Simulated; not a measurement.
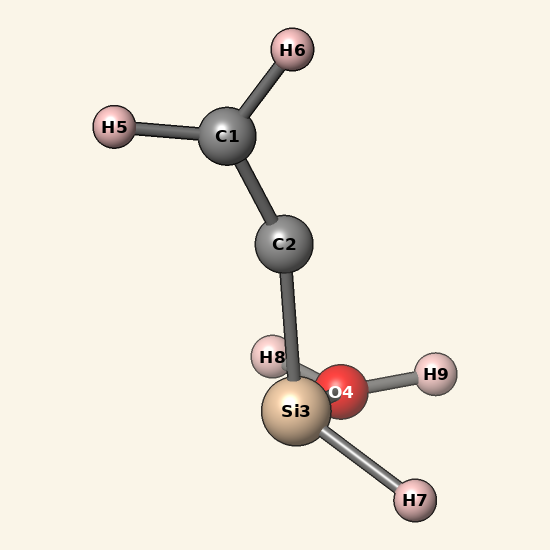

O4 lies behind Si3. The molecule seen a little off the Si3–O4 bond, Si3 in front. Distant atoms are faded towards the background colour. Charge +1, singlet. Computed geometry: PBE0-D4/def2-TZVP optimisation. No frequency run is at hand to confirm it as a minimum.

### What is the torsion angle C2–Si3–O4–H8? The sign is positive where the front bond must turn clockwise to cover the back bond.

−71°, synclinal (gauche).

Timing: the PBE0-D4/def2-TZVP run behind this (9 atoms in its input) took 64 s (wall time) on 2 threads of Intel Xeon Platinum 8259CL. The host was shared, and the program was a development build.
